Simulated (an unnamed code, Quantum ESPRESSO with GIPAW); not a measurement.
# What ¹⁷O NMR sees of each atom in amorphous Si₁₁P₄O₃₂

Amorphous phosphorus-doped silica of composition Si₁₁P₄O₃₂, as a cell of 47 atoms that classical molecular dynamics quenched from the melt and PBE relaxed. Each point is one O atom, with its shielding from a GIPAW calculation (PBE, Quantum ESPRESSO), turned into a shift against liquid water by a line through measured crystals, and its coupling from the field gradient by the unnamed code.

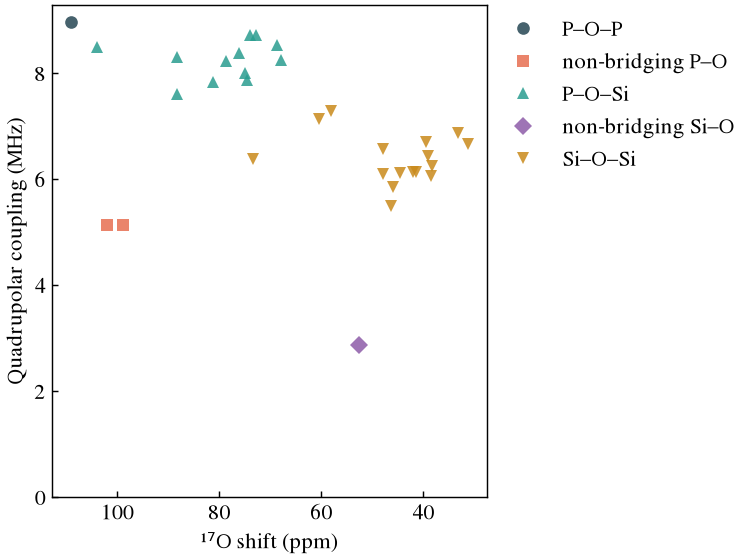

Oxygens bound to one P and not bridging average 100.4 ppm and oxygens in Si–O–Si bridges 45.4 ppm. The two don't overlap on this axis. Computed so, ¹⁷O couplings come out about 10 to 20 % above those measured in silica. Real glasses cool far more slowly; the model shows how kinds of atom differ, and its counts of them shouldn't be taken over.

Wall times in the study that this comes from, which may hold more runs than are used here (PBE, Si11P4O32, 47 atoms), on shared hosts:

| program | run | k-mesh | cutoff | hardware | wall time |
| --- | --- | --- | --- | --- | --- |
| unnamed code | cell relaxation | 2×2×2 | 420 eV | 4 threads of Arm Neoverse V1 | 6.9 min |
| unnamed code | SCF and fields at the nuclei | 2×2×2 | 420 eV | 4 threads of Arm Neoverse V1 | 38 s |

Each time is that of one step. Some steps read the files of earlier runs, which need not all be listed here.

[This study's Quantum ESPRESSO runs used a patched development version (8.0dev).]
